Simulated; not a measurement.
# Vibrational modes of SnGe

SnGe in the hexagonal space group P6₃mc. The arrows show how the atoms move in two of the vibrations at the zone centre; half a period later all arrows turn round. Modes computed with LDA by linear response (a plane-wave cutoff of 420 eV and 12 × 12 × 6 k-points), at the computed lattice constants.

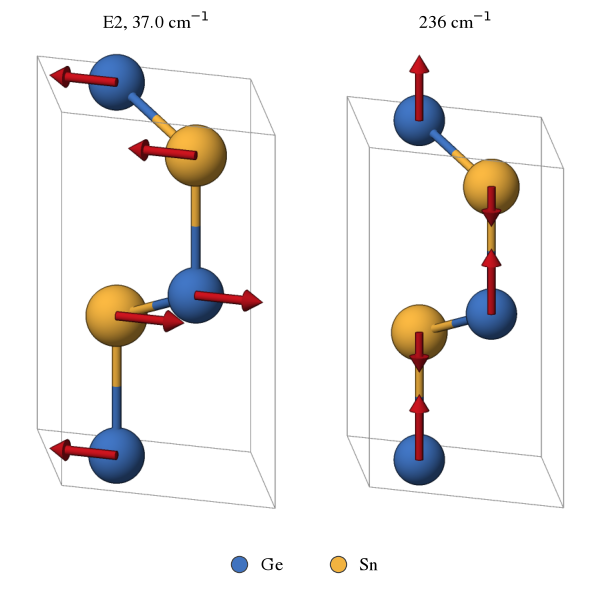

- The E2 mode at 37.0 cm⁻¹ is twofold, so the motion can also point elsewhere; in it Sn has 62 % of the kinetic energy.
- The mode at 236 cm⁻¹: Ge has 62 % of the kinetic energy.

This is a hypothetical crystal: its structure was drawn up for calculations, not measured.

The run (DFPT phonons, LDA, SnGe, 4 atoms, k-mesh 12×12×6, cutoff 420 eV) took 37 s on 4 threads of AMD EPYC 9R45 (Zen 5), shared host.
